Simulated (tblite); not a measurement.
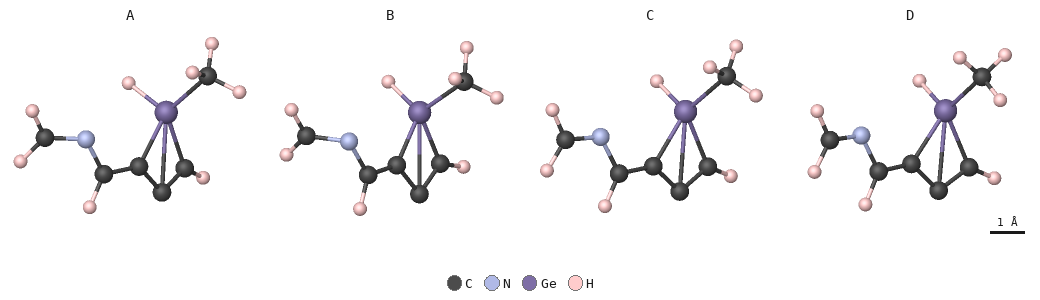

4 geometries from one relaxation of C6H8GeN (multiplicity 2), in shuffled order. The picture is a ball-and-stick view, seen at a tilt.

Computed with GFN2-xTB geometry optimisation, gas phase in tblite. 

Q: Put them in the order of the run, from the start to the converged end.

A: B, A, C, D. They are steps 0, 35, 63, 127, at +119.7 kJ/mol, +12.7 kJ/mol, +2.99 kJ/mol relative to the last. The largest move after the best rigid fit is that of an H atom, 1.47 Å. By element the largest moves are H 1.47 Å, N 0.64 Å, C 0.51 Å, Ge 0.30 Å. Among the contacts that change: C–Ge 1.891 → 2.038 Å, C–Ge 1.865 → 2.008 Å, C–Ge 1.927 → 2.014 Å, C–N 1.420 → 1.374 Å. Bond angles that change, for instance: C–C–C 97.2° → 112.7°, C–C–Ge 100.5° → 90.0°, Ge–C–H 130.2° → 140.4°. Among other motions, torsion angles change about C–N by about 70°, C–Ge by about 35°. The energy falls by 119.7 kJ/mol in 127 geometry steps. Cost: 0.76 s on 1 thread of Arm Neoverse V2, with other jobs on the host.
